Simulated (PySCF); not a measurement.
# H$_{4}$Ta (Ta(H)4) (doublet): what the fields show

Input file:

```
mol = gto.M(atom='''
Ta    -0.00000    -0.00000    -0.00000
H      1.48070    -0.00000     0.96772
H      0.00000     1.48070    -0.96772
H     -1.48070    -0.00000     0.96772
H     -0.00000    -1.48070    -0.96772''',
    basis={'Ta': 'def2-SVP', 'H': 'def2-SVP'},
    ecp={'Ta': 'def2-SVP'},
    charge=0, spin=1)
mf = dft.UKS(mol, xc='PBE0')
mf.grids.atom_grid = (75, 302)  # f atoms: at least (60, 302), unpruned
mf = mf.density_fit()  # Ta def2-universal-JKFIT, H def2-universal-JKFIT
mf.conv_tol = 1e-09; mf.max_cycle = 55
mf.kernel(dm0)
```

Command:

```sh
OMP_NUM_THREADS=2 python run.py
```

Core potentials replace the inner electrons of Ta.

Computed with PySCF, UKS PBE0, Ta def2-SVP with ECP60, H def2-SVP; non-relativistic Hamiltonian with scalar-relativistic core potentials where named; density fitting.

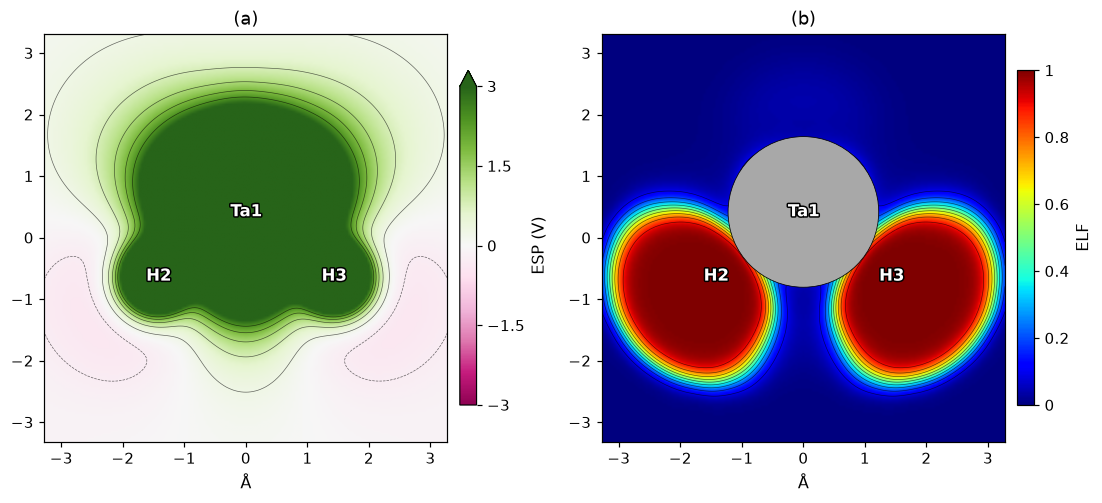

Figure 1. (a) electrostatic potential; (b) ELF on the plane of atoms H2, Ta1 and H3. Grey discs cover the atomic cores in the ELF map.

> Read the bonding off the picture.

The plane passes through Ta and H nuclei. Ta–H (1.77 Å): the ELF climbs to about 1 towards the hydrogen. In this plane, outside the dense part of the molecule, the potential is most negative (−0.4 V) near H2 and H3.

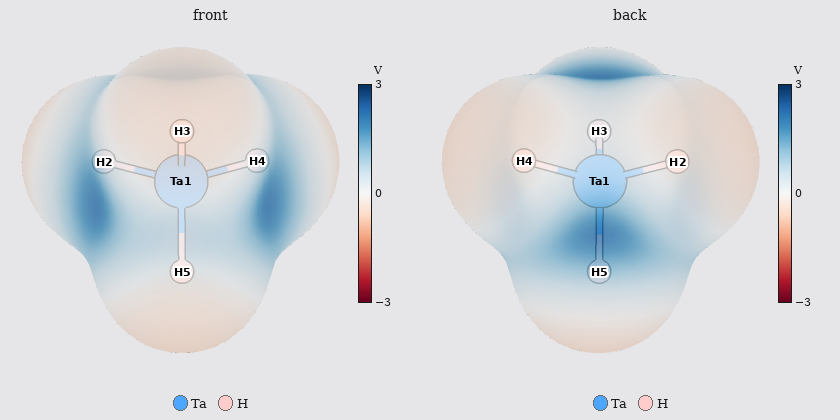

Figure 2. The electrostatic potential painted on the density surface at 0.001 e/bohr³, seen from the front and from behind; red is negative and blue positive.

> Describe the electrostatic potential map.

The most negative region (about −0.4 V) lies over H2, H3, H4 and H5, the most positive (about +2.1 V) over Ta1.

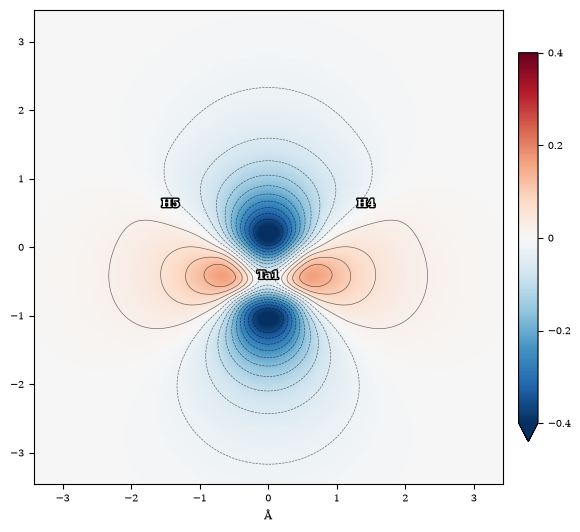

Figure 3. One frontier orbital on the plane of atoms H4, Ta1 and H5 (values in Å⁻³ᐟ²; the overall sign is arbitrary).

> Which orbital is it: HOMO (α) or LUMO (α)?

The HOMO (α), at −5.73 eV. By Hirshfeld shares it lies mainly on Ta1 (about 90 %).

Time and hardware: the PySCF run behind this (5 atoms in its input) needed 8.5 s of wall time on 2 threads of Arm Neoverse N1. The host was shared, so the time is rough.
